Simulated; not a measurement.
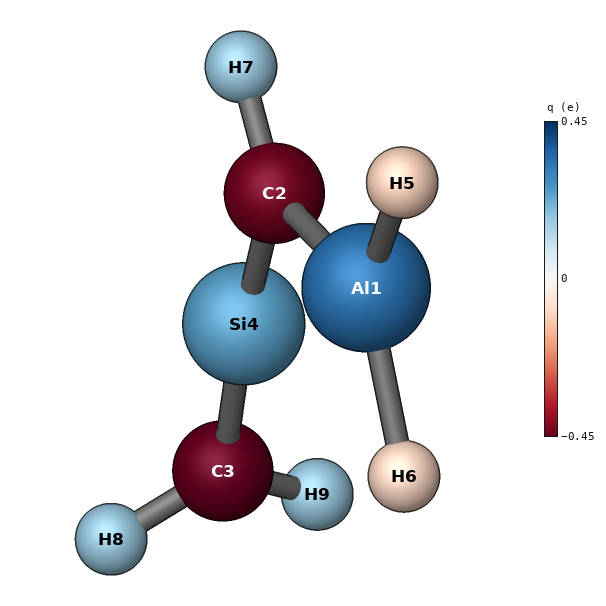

Atoms are coloured by their Mulliken charges. The computed structure is the end point of a PBE0-D4/def2-TZVP optimisation. No frequency run is at hand to confirm it as a minimum. Properties computed with RKS PBE0-D4/def2-TZVP.

### Which atom carries the highest charge (most positive or least negative)?

Al1 (0.33 e).

### And the lowest?

C3 (−0.45 e).

List the Mulliken charges.

```tsv
atom	value (e)
Al1	0.33
C2	−0.43
C3	−0.45
Si4	0.24
H5	−0.10
H6	−0.09
H7	0.17
H8	0.17
H9	0.17
```

Mulliken values depend strongly on the basis set and can even reverse the polarity of a bond.

A run of the PBE0-D4/def2-TZVP calculation behind this (9 atoms in its input) needed 30 s of wall time on 2 threads of Arm Neoverse V2. The host was shared, and the program was a development build.
